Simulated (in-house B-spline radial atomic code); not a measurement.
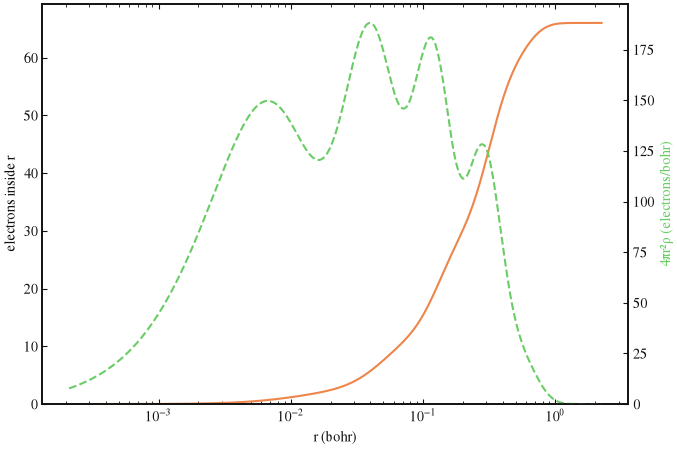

System: the americium ion Am²⁹⁺, configuration [Kr] 4d10 4f14 5s2 5p4 (high spin). All numbers are computed, not measured: scalar-relativistic (spin-free one-electron X2C) AM05, spin-polarised, spherical fractional occupations, Fermi nucleus, basis-set limit (an in-house B-spline radial code). Radial functions and radii carry no picture-change correction.

The plot shows the number of electrons inside radius r (solid) and the radial density 4πr²ρ (dashed).

Q: Describe it and give its main numbers.

Answer: The count levels off at 66 electrons. Half of them lie within 0.225 bohr, 90 % within 0.522 bohr and 99 % within 0.863 bohr. The radial density has minima at 0.016, 0.071 and 0.20 bohr, where the count stands at 2.0, 10.9 and 30.5; these part the shells that the density resolves.

The run behind this took 0.31 s of wall time on one thread (processor not recorded).
